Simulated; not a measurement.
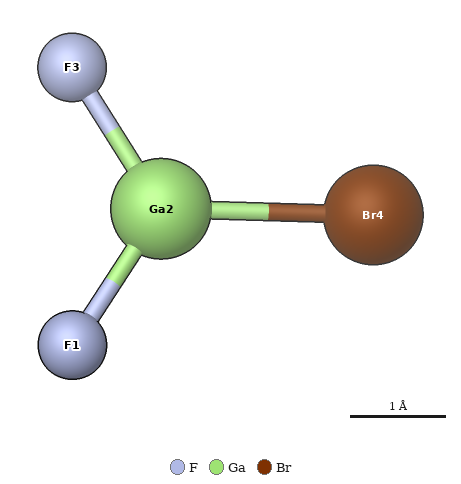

Fig. 1: The input geometry (ball-and-stick view, seen at a tilt; atoms are numbered from 1 in the order of the input). Sticks mark near contacts.

**GaBrF$_{2}$: geometry relaxation**

- system: GaBrF$_{2}$
- method: RKS PBE0-D4/def2-SVPD

Figures and captions count atoms from 1; the log counts them from 0 in places.

## The input
```yaml
crystal:
  periodic: [false, false, false]
  atoms:
    - { symbol: F, position_ang: [-0.80437, -0.463919, 1.552524] }
    - { symbol: Ga, position_ang: [0.053381, -0.064209, 0.06293] }
    - { symbol: F, position_ang: [1.723517, -0.628166, -0.019453] }
    - { symbol: Br, position_ang: [-0.916928, 1.095995, -1.616202] }
basis:
  gaussian: { orbitals: def2-SVPD }
hamiltonian:
  xc: pbe0
  dispersion: d4
output:
  forces: true
relax:
  f_tol: 0.003
  max_steps: 120
```

Hardware: 1 thread of Intel Xeon (Sapphire Rapids), 64 GiB of memory available, shared host.

Command:
```bash
dft run input.yaml --threads 1 --pin off --max-ram 2560MiB --backend cpu --events-out ev --progress --plain --runs-dir out
```

## Log
```
The last accepted step is kept in [file] (removed where the run ends without a failure and the disk answers)
Engine: dft, x86_64-unknown-linux-gnu
Functional definition: PBE0
  parameter a = 0.25
  parameter kappa = 0.804
  parameter beta = 0.06672455060314922
  exchange = (1 - a)*pbe_x(kappa = kappa, mu = beta*pi^2/3) + a*exact_x
  correlation = pbe_c(beta = beta)
1258 factors; integrals over basis functions are off by at most 3.2e-4 eV
mean field evaluation 1: about -127817.9942 eV, gradient 5.4e1 eV
mean field evaluation 2: about -127803.4554 eV, gradient 1.1e2 eV
mean field evaluation 4: about -127822.6636 eV, gradient 4.1e0 eV
mean field evaluation 8: about -127822.6984 eV, gradient 1.2e-1 eV
mean field evaluation 16: about -127822.6984 eV, gradient 2.5e-6 eV
mean field -127822.69837509 eV, -4697.3975239478 hartree, gradient 2.4e-6 eV, S^2 0.000000; 0 other end points of the search recorded, 0 dependent functions left out
the calculation of the forces begins
reference -127822.69841532 eV, -4697.3975254263 hartree; 42, 42 occupied and 83, 83 virtual orbitals, 1258 factors
relax step   1: F+E_penalty+E_count = -127822.77192832 eV  Δ(F+E_penalty+E_count) = +0.000e0 eV  max|allowed force component| = 5.720e-1 eV/Å  Δτ_max = 0.0000 Å  (27 SCF iters, accepted)
these checks for a lower state are left out or cut short: starts, cluster_reference, orbital_swaps, neighbouring_geometries, increment
1258 factors; integrals over basis functions are off by at most 3.4e-4 eV
mean field -127822.71154468 eV, -4697.3980079212 hartree, gradient 1.2e-5 eV, S^2 0.000000; 0 other end points of the search recorded, 0 dependent functions left out
the calculation of the forces begins
reference -127822.71158486 eV, -4697.3980093979 hartree; 42, 42 occupied and 83, 83 virtual orbitals, 1258 factors
relax step   2: F+E_penalty+E_count = -127822.78551706 eV  Δ(F+E_penalty+E_count) = -1.359e-2 eV  max|allowed force component| = 2.616e-1 eV/Å  Δτ_max = 0.0190 Å  (30 SCF iters, accepted)
these checks for a lower state are left out or cut short: starts, cluster_reference, orbital_swaps, neighbouring_geometries, increment
1258 factors; integrals over basis functions are off by at most 3.5e-4 eV
mean field -127822.71416287 eV, -4697.3981041381 hartree, gradient 1.2e-5 eV, S^2 0.000000; 0 other end points of the search recorded, 0 dependent functions left out
the calculation of the forces begins
reference -127822.71420300 eV, -4697.3981056129 hartree; 42, 42 occupied and 83, 83 virtual orbitals, 1258 factors
relax step   3: F+E_penalty+E_count = -127822.78829795 eV  Δ(F+E_penalty+E_count) = -2.781e-3 eV  max|allowed force component| = 6.760e-2 eV/Å  Δτ_max = 0.0085 Å  (30 SCF iters, accepted)
these checks for a lower state are left out or cut short: starts, cluster_reference, orbital_swaps, neighbouring_geometries, increment
1258 factors; integrals over basis functions are off by at most 3.5e-4 eV
mean field evaluation 32: about -127822.7058 eV, gradient 7.9e-1 eV
mean field -127822.71429320 eV, -4697.3981089275 hartree, gradient 1.2e-5 eV, S^2 0.000000; 0 other end points of the search recorded, 0 dependent functions left out
the calculation of the forces begins
reference -127822.71433333 eV, -4697.3981104022 hartree; 42, 42 occupied and 83, 83 virtual orbitals, 1258 factors
relax step   4: F+E_penalty+E_count = -127822.78842510 eV  Δ(F+E_penalty+E_count) = -1.272e-4 eV  max|allowed force component| = 7.189e-3 eV/Å  Δτ_max = 0.0041 Å  (30 SCF iters, accepted)
these checks for a lower state are left out or cut short: starts, cluster_reference, orbital_swaps, neighbouring_geometries, increment
1258 factors; integrals over basis functions are off by at most 3.5e-4 eV
mean field -127822.71432040 eV, -4697.3981099272 hartree, gradient 1.1e-5 eV, S^2 0.000000; 0 other end points of the search recorded, 0 dependent functions left out
the calculation of the forces begins
reference -127822.71436053 eV, -4697.3981114017 hartree; 42, 42 occupied and 83, 83 virtual orbitals, 1258 factors
relax step   5: F+E_penalty+E_count = -127822.78844165 eV  Δ(F+E_penalty+E_count) = -1.654e-5 eV  max|allowed force component| = 1.626e-4 eV/Å  Δτ_max = 0.0019 Å  (24 SCF iters, accepted)
```

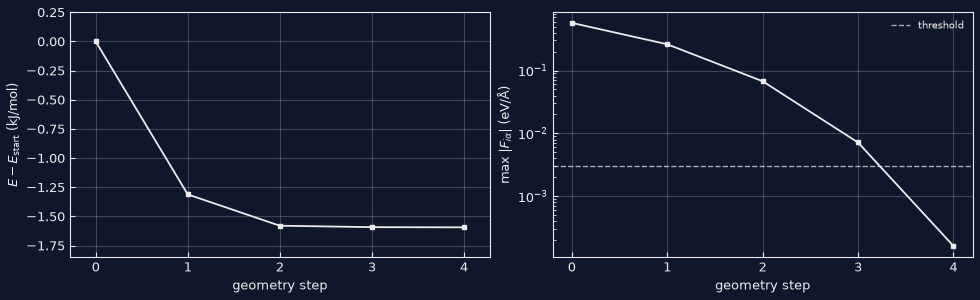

Fig. 2: Progress of the relaxation, step by step (the first geometry is step 0 here and step 1 in the log).

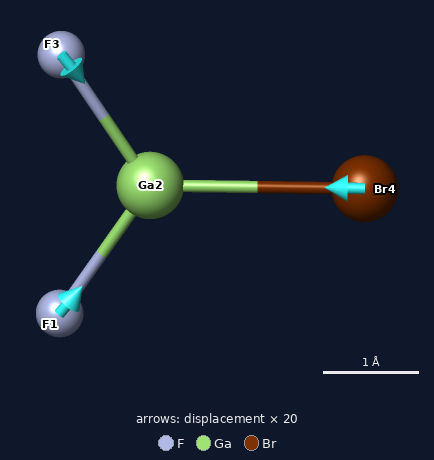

Fig. 3: The starting structure with the displacements as teal arrows, magnified 20 times (ball-and-stick view, seen at a tilt). The two geometries are laid on each other by the best rigid fit. The energy falls by 1.59 kJ/mol in 4 geometry steps. Largest force component: 0.57 eV/Å at the start, 0.00016 eV/Å at the end. The largest moves after the best rigid fit, 0.021 Å, are those of F3 and Br4. Largest moves by element: Br 0.021 Å, F 0.021 Å, Ga 0.004 Å. Among the contacts that change: F1–Ga2 1.765 → 1.742 Å, Ga2–Br4 2.260 → 2.242 Å. (Atoms are counted from 1 in the order of the input.)

```
1258 factors; integrals over basis functions are off by at most 3.5e-4 eV
mean field -127822.71432040 eV, -4697.3981099272 hartree, gradient 1.1e-5 eV, S^2 0.000000; 1 other end points of the search recorded, 0 dependent functions left out
the calculation of the forces begins
reference -127822.71436053 eV, -4697.3981114017 hartree; 42, 42 occupied and 83, 83 virtual orbitals, 1258 factors
Total energy: -127822.78848177 eV, -4697.4008353072 hartree
Atom 0 at    -0.795836    -0.459214     1.534690 Å, force     0.000163    -0.000068    -0.000018 eV/Å
Atom 1 at     0.055184    -0.064350     0.066446 Å, force     0.000006     0.000057    -0.000019 eV/Å
Atom 2 at     1.703869    -0.621283    -0.020488 Å, force    -0.000098    -0.000053     0.000147 eV/Å
Atom 3 at    -0.907617     1.084547    -1.600849 Å, force    -0.000070     0.000064    -0.000111 eV/Å
Dipole moment:    -0.148041     0.176635    -0.256357 e Å
```

## Trajectory as extended XYZ (Å, eV, eV/Å), 5 frames, from step=1 to step=5
```
4
Properties=species:S:1:pos:R:3:forces:R:3 step=1 energy=-127822.77193
F    -0.8044   -0.4639    1.5525    0.2866   0.1378  -0.5145
Ga    0.0534   -0.0642    0.0629    0.1587  -0.1777   0.2775
F     1.7235   -0.6282   -0.0195   -0.5720   0.1939   0.0188
Br   -0.9169    1.0960   -1.6162    0.1268  -0.1541   0.2181
4
Properties=species:S:1:pos:R:3:forces:R:3 step=2 energy=-127822.78552
F    -0.8012   -0.4616    1.5404    0.1386   0.0695  -0.2330
Ga    0.0546   -0.0592    0.0648    0.1273  -0.1763   0.2249
F     1.7112   -0.6245   -0.0225   -0.2616   0.0953   0.0164
Br   -0.9090    1.0850   -1.6029   -0.0043   0.0115  -0.0083
4
Properties=species:S:1:pos:R:3:forces:R:3 step=3 energy=-127822.78830
F    -0.7954   -0.4585    1.5352    0.0104   0.0030  -0.0255
Ga    0.0535   -0.0656    0.0640    0.0400  -0.0316   0.0676
F     1.7042   -0.6205   -0.0199   -0.0269   0.0053  -0.0021
Br   -0.9067    1.0843   -1.5995   -0.0235   0.0233  -0.0400
4
Properties=species:S:1:pos:R:3:forces:R:3 step=4 energy=-127822.78843
F    -0.7976   -0.4585    1.5346    0.0049  -0.0026   0.0015
Ga    0.0557   -0.0650    0.0673   -0.0042   0.0052  -0.0072
F     1.7046   -0.6208   -0.0221   -0.0010  -0.0022   0.0052
Br   -0.9072    1.0840   -1.6001    0.0003  -0.0004   0.0004
4
Properties=species:S:1:pos:R:3:forces:R:3 step=5 energy=-127822.78844
F    -0.7958   -0.4592    1.5347    0.0002  -0.0001   0.0000
Ga    0.0552   -0.0644    0.0664    0.0000   0.0001   0.0000
F     1.7039   -0.6213   -0.0205   -0.0001  -0.0001   0.0001
Br   -0.9076    1.0845   -1.6008   -0.0001   0.0001  -0.0001
```

## Summary

| quantity | value |
| --- | --- |
| outcome | converged |
| total energy | −127822.7885 eV |
| mean-field energy | −127822.7144 eV |
| largest force (length of the vector) at the end | under 0.001 eV/Å |
| wall time | 30 s |
| peak memory | 0.35 GiB |
